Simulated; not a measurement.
CH3O and related structures: several calculations on one system

**1. Relaxation**

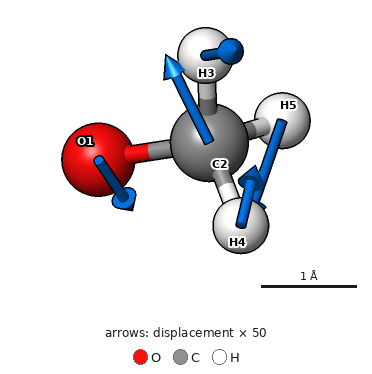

A relaxation of CH$_{3}$O (multiplicity 2). The starting structure is drawn; blue arrows show the displacements, 50 times their true length. The two geometries are superimposed by the best rigid fit.

Style: ball-and-stick. Shown at a tilt.

These are results of UKS PBE0-D4/def2-TZVP, not measurements.

Input file:
```yaml
crystal:
  periodic: [false, false, false]
  atoms:
    - {symbol: O, position_ang: [-1.427634, -0.731659, 0.226208]}
    - {symbol: C, position_ang: [-0.455721, -0.927052, 1.152217]}
    - {symbol: H, position_ang: [0.309388, -0.136064, 1.084035]}
    - {symbol: H, position_ang: [-0.829357, -1.062525, 2.175632]}
    - {symbol: H, position_ang: [0.088890, -1.843287, 0.851111]}
basis:
  gaussian: {orbitals: def2-TZVP}
magnetization: {spin_polarized: true, initial_magnetization: 1}
hamiltonian: {xc: pbe0, dispersion: d4}
relax: {f_tol: 0.005, max_steps: 200}
```

**What happened in the run?**

After 5 geometry steps the energy has fallen by 0.005 eV. The largest force component goes from 0.19 to 0.0032 eV/Å. The atom that moves furthest after the best rigid fit is H3 (0.026 Å). By element the largest moves are H 0.026 Å, C 0.021 Å, O 0.019 Å. Among the angles between lasting bonds that change: O1–C2–H3 110.6° → 113.5°, H3–C2–H5 103.6° → 106.2°, H4–C2–H5 108.6° → 106.2°.

**2. Relaxation**

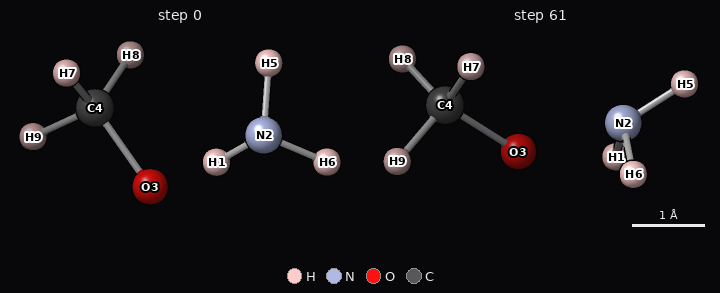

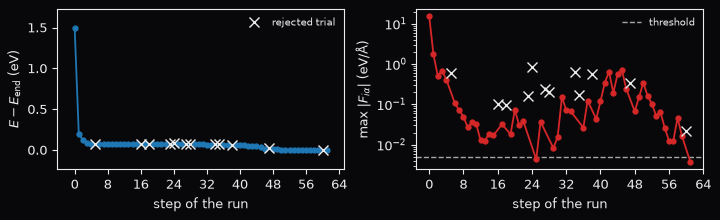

First and last geometry of a relaxation of CH₆NO (multiplicity 2) (started from a transition state, displaced along its imaginary mode), with the history of the run. Style: ball-and-stick. Shown at a tilt.

The calculation used an electronic-structure code, UKS PBE0-D4/def2-TZVP. Set-up: force threshold 0.005 eV/Å; at most 200 steps.

Question: Read the history and describe the run.

Answer: It converged. Over 49 accepted moves (61 points after the start) the energy falls by 1.492 eV. The largest force component goes from 16 to 0.0037 eV/Å. The line search rejected the trial steps at points 5, 16, 18, 23, 24, 27, 28, 34 and more of the run, counted from 0. The forces were under the threshold at step 25 (counted from 0), but the run went on from there. H6 moves most after the best rigid fit: 1.40 Å. Largest moves by element: H 1.40 Å, O 1.19 Å, C 0.27 Å, N 0.21 Å. Some distances before and after: H1–N2 0.833 → 1.015 Å, N2–H5 1.020 → 1.013 Å, C4–H9 1.103 → 1.108 Å. Among the angles between lasting bonds that change: H1–N2–H5 116.0° → 107.2°, H1–N2–H6 111.9° → 107.4°, O3–C4–H7 114.8° → 110.6°. The run took roughly 11 core-minutes on a shared host.

**3. Reaction**

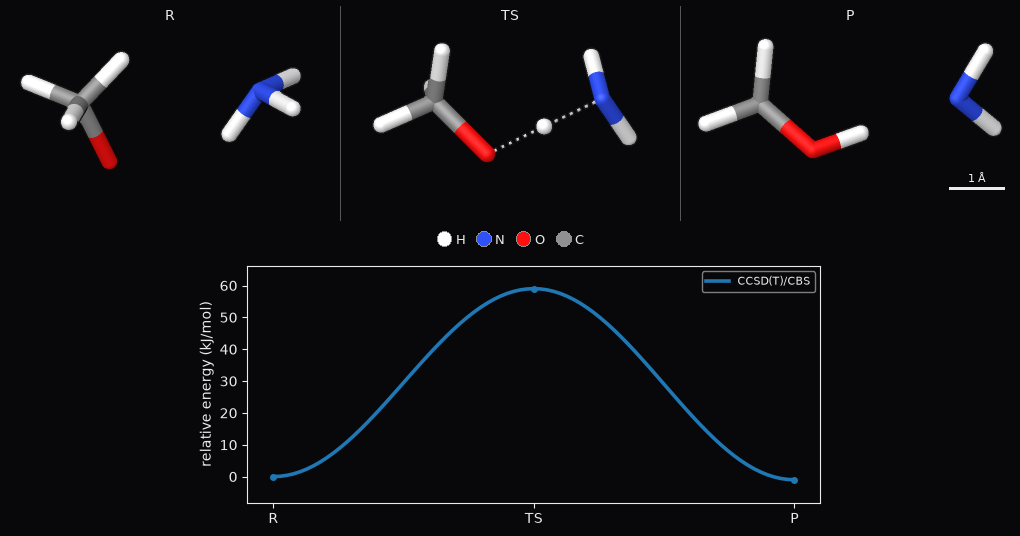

A reaction step of CH$_{6}$NO (multiplicity 2), with its energy diagram. The picture is a stick view, seen from a free direction. Dashed sticks mark bonds that form or break.

Stationary points at PBE0-D4/def2-TZVP, single-point energies with CCSD(T)/CBS (def2-TZVPP where no basis is named). The energies are electronic, without zero-point or thermal terms, and both ends are the minima reached downhill from the saddle, with any fragments still in contact. CCSD(T)/CBS stands for a frozen-core estimate: MP2 correlation extrapolated from def2-TZVPP and def2-QZVPP, CCSD(T) minus MP2 from the smaller set.

**Describe the step and its energetics.**

Counted by bonded pieces, R holds CH₃O + NH₃ and P holds CH₄O + NH₂. From R over the saddle to P, a bond forms: H–O (2.31 → 1.17 → 0.97 Å). A bond breaks: H–N (1.02 → 1.23 → 1.97 Å). The saddle has one imaginary mode, 1611i cm⁻¹. With CCSD(T)/CBS the barrier is 59.0 kJ/mol from R and 60.0 kJ/mol from P, and P lies 1.0 kJ/mol below R.
